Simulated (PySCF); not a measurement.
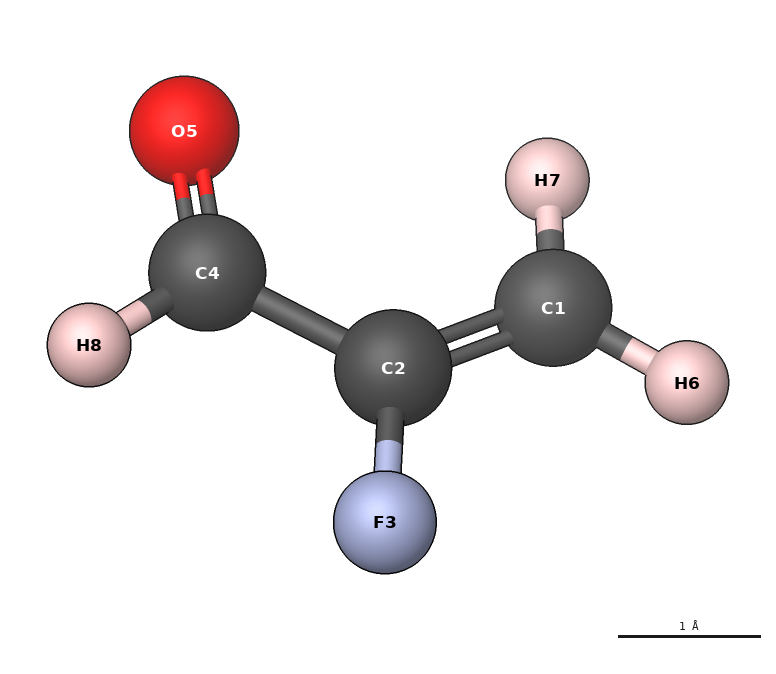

Atoms carry their numbers in the input. Computed geometry: PBE0-D3(BJ)/def2-SVP optimisation. No frequency run is at hand to confirm it as a minimum.

Give these bond angles: C2–C1–H6, C2–C1–H7, H6–C1–H7, C1–C2–F3, C1–C2–C4, F3–C2–C4, C2–C4–O5, C2–C4–H8, O5–C4–H8.

```tsv
angle	degrees
C2–C1–H6	121.7
C2–C1–H7	117.9
H6–C1–H7	120.5
C1–C2–F3	122.7
C1–C2–C4	124.1
F3–C2–C4	113.2
C2–C4–O5	123.8
C2–C4–H8	113.6
O5–C4–H8	122.7
```

The PBE0-D3(BJ)/def2-SVP geometry optimisation behind this (8 atoms in its input) took 15 s of wall time on one thread (processor not recorded).
